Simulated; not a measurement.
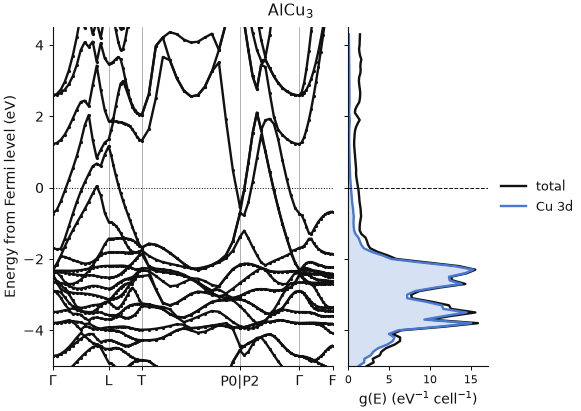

Band structure and density of states. Energies are counted from the Fermi level. The partial curves are projected on Löwdin-orthogonalised atomic shells.

Input of the run:

```
crystal:
  lattice:
    - [4.114209677, 2.3753400645, 0.8651721523]
    - [-4.114209677, 2.3753400645, 0.8651721523]
    - [0.0, -4.750680129, 0.8651721523]
  atoms:
    - { symbol: Al, position: [0.0, 0.0, 0.0] }
    - { symbol: Cu, position: [0.5, 0.5, 0.0] }
    - { symbol: Cu, position: [0.0, 0.5, 0.5] }
    - { symbol: Cu, position: [0.5, 0.0, 0.5] }
basis:
  ecutwfc: 420
kpoints:
  mp_grid: { grid: [18, 18, 18] }
  band_path:
    path:
      - [[0.0, 0.0, 0.0], [0.5, 0.0, 0.0], [0.5, -0.5, 0.5], [0.18877735, -0.81122265, 0.18877735]]
      - [[0.18877735, 0.18877735, 0.18877735], [0.0, 0.0, 0.0], [0.5, -0.5, 0.0]]
    npoints: 14
hamiltonian:
  xc: pbe
scf:
  occupations: { method: gaussian, width: 0.1 }
  n_extra_bands: 10
output:
  forces: true
  stress: true
  eigenvalues: true
  populations: true
  dos: { projected: true, de: 0.02, nscf_kmesh: { grid: [22, 22, 22] } }
  bader: true
  write_density: true
  write_potential: true
  elf: true
  volumetric_format: npy
```

Run as:
```bash
dft run input.yaml --threads 1 --pin off --max-ram 2560MiB --backend cpu --events-out ev --progress --plain --runs-dir out
```

Q: Does this material conduct, going by its bands?

A: A metal: 3 bands cross the Fermi level along this path.

Q: On which lines of the path do bands cross the Fermi level?

A: Bands cross the Fermi level on Γ–L, L–T, T–P0 and P2–Γ, and not on Γ–F.

Q: Which levels at L lie nearest to the Fermi level?

A: At L the nearest levels lie 0.96 eV below and 1.16 eV above the Fermi level.

The structure is an invented one, so it need not be a known or stable phase.

Time and hardware: the PBE single point behind this (4 atoms in its input) took 1.7 min on one thread of Intel Xeon 6975P-C (Granite Rapids), with a peak memory of 1.5 GiB. The host was shared, and the program was a development build.
